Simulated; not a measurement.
# Where B sits on Rh(111)

B atoms on one face of a Rh(111) slab of four planes, one for every nine atoms of the outermost plane. The atoms were relaxed with PBE. Deeper planes are drawn paler.

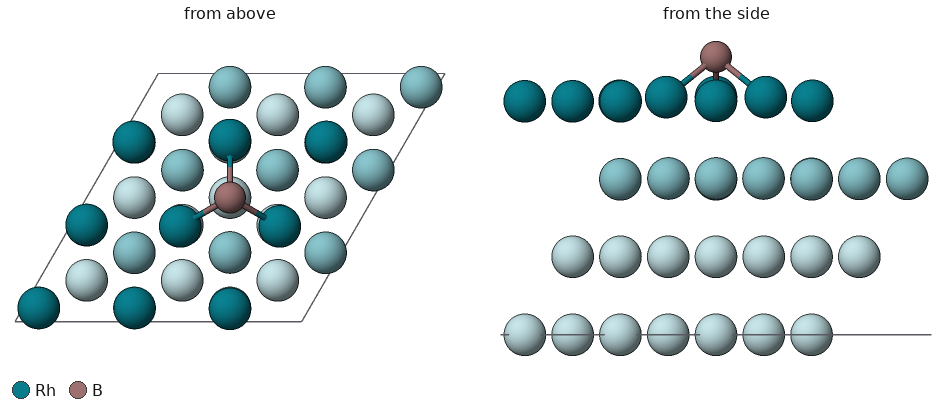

Each B sits in a hollow between three atoms, 1.21 Å above the outermost plane of Rh, with B–Rh distances of 1.97 Å. No atom of the second plane lies below it, which makes it the fcc hollow. Whether another site would be lower in energy isn't told by this run.

The run (relaxation of atoms, PBE, BRh36, 37 atoms, k-mesh 4×4×1, cutoff 420 eV) took 24 min on 4 threads of AMD EPYC 7571, shared host.
